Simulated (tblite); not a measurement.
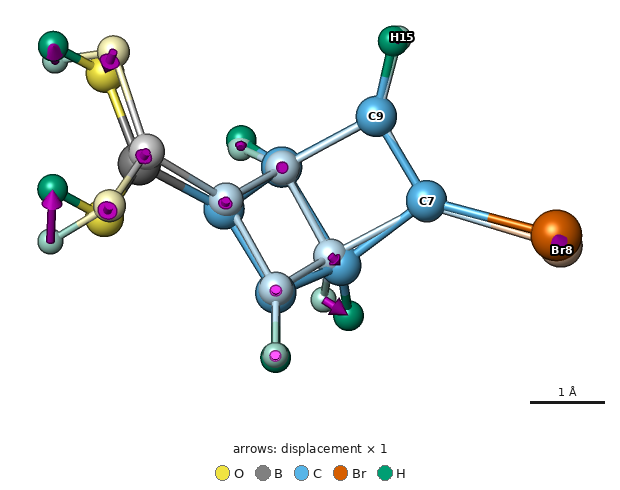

A relaxation of C6H6BBrO2. The starting structure is drawn faded, the final one solid; purple arrows show the displacements, at their true length. The two geometries are superimposed by the best rigid fit.

A ball-and-stick model, seen from a free direction.

All numbers below come from GFN2-xTB geometry optimisation, gas phase in tblite 0.8.0. 

Atoms of which element are displaced furthest, and by how much?

Answer. Hydrogen: up to 0.88 Å, against 0.44 Å for oxygen.

What happened in the run?

Answer. After 65 geometry steps the energy has fallen by 53.7 kcal/mol. The largest move after the best rigid fit is that of an H atom, 0.88 Å. Largest moves by element: H 0.88 Å, O 0.44 Å, B 0.30 Å, Br 0.29 Å, C 0.21 Å. Some distances before and after: C–C 1.362 → 1.557 Å, B–O 1.457 → 1.355 Å, C–C 1.384 → 1.331 Å, H–O 0.999 → 0.958 Å. Bond angles that change, for instance: B–O–H 104.2° → 117.3°, C–C–H 116.3° → 125.2°, C–C–H 116.0° → 124.1°. Among other motions, torsion angles change about B–O by about 90°, B–O by about 90°. Cost: 0.58 s on 1 thread of Arm Neoverse V1, on a shared host.
